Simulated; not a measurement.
# BH₆NO₃: what the fields show

Input file:

```
crystal:
  periodic: [false, false, false]
  atoms:
    - {symbol: B, position_ang: [-0.411470, 0.027573, 0.000963]}
    - {symbol: N, position_ang: [1.309228, -0.087819, -0.003082]}
    - {symbol: O, position_ang: [-0.769667, -0.493516, -1.279990]}
    - {symbol: O, position_ang: [-0.637358, 1.427775, 0.171529]}
    - {symbol: H, position_ang: [1.663846, 0.048354, 0.936936]}
    - {symbol: O, position_ang: [-0.783726, -0.787385, 1.113601]}
    - {symbol: H, position_ang: [1.698760, 0.622699, -0.612476]}
    - {symbol: H, position_ang: [1.590433, -1.003231, -0.336076]}
    - {symbol: H, position_ang: [-1.217209, 0.186207, -1.785163]}
    - {symbol: H, position_ang: [-1.117528, 1.574651, 0.987238]}
    - {symbol: H, position_ang: [-1.325208, -1.515407, 0.806522]}
basis:
  gaussian: {orbitals: def2-TZVPP}
hamiltonian: {xc: pbe0, dispersion: d4}
output: {orbitals: {seedname: orbitals}}
```

Command:

```sh
dft run in.yaml --threads 4 --pin off --events-out ev --progress --plain --max-ram 9574MiB
```

The product side of a reaction path; geometry: PBE0-D4/def2-TZVP.

These are results of RKS PBE0-D4/def2-TZVPP, not measurements.

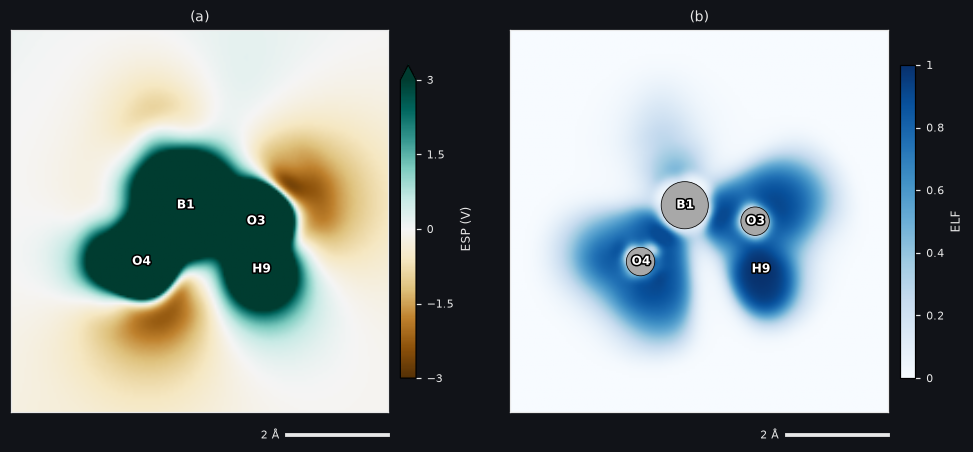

Figure 1. (a) electrostatic potential; (b) electron localisation function on the plane of atoms B1, O3 and H9. Grey discs cover the atomic cores in the ELF map.

Question: What does the map show?

Answer:
- The plane passes through B, O and H nuclei.
- B–O (1.43 Å): the ELF peaks at about 0.90 between the atoms, as expected for a polar covalent bond.
- O–H (0.96 Å): the ELF climbs to about 1 towards the hydrogen, as it does in any bond to H; a covalent bond by its length.
- The ELF also peaks beside O4 and O3, away from the bonds: lone-pair regions.
- In this plane, outside the dense part of the molecule, the potential is most negative (−2.5 V) near O3 and O4.

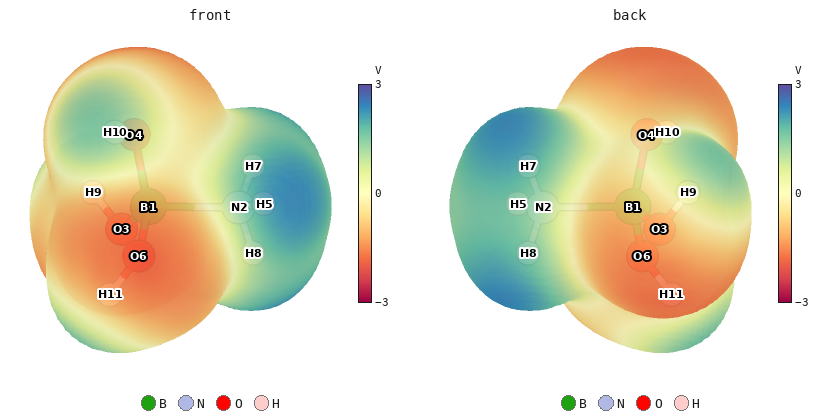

Figure 2. The molecular electrostatic potential painted on the density surface at 0.002 e/bohr³, seen from the front and from behind; red is negative and blue positive.

Question: Where is the surface potential most negative and most positive?

Answer: The most negative region (about −1.8 V) lies over O3, O4 and O6, the most positive (about +2.4 V) over H5, H7 and H8.

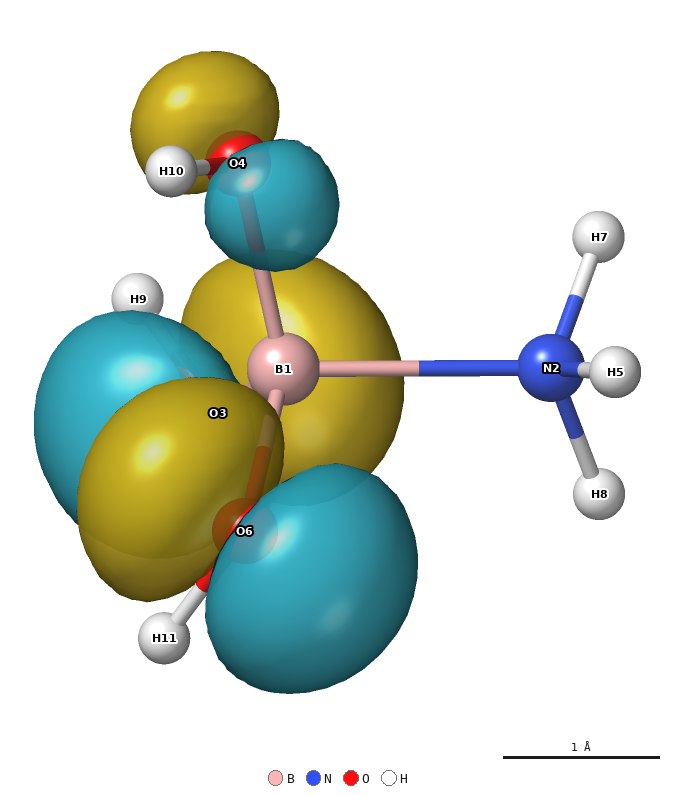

Figure 3. The HOMO−1 at ±0.15 Å⁻³ᐟ² (yellow and cyan are the two phases), seen at a tilt.

Question: What is the character of this orbital?

Answer: By Hirshfeld shares it lies mainly on O3 (about 45 %), O6 (about 35 %), O4 (about 5 %) and B1 (about 5 %); largely a combination of lone pairs on O3, O6 and O4. It is one of a degenerate set, so its orientation is arbitrary. Its energy is −7.90 eV.

Time and hardware: the PBE0-D4/def2-TZVPP run behind this (11 atoms in its input) took 7.5 s on 4 threads of Intel Xeon at 2.5 GHz. The host was shared with other jobs. The program was a development build.
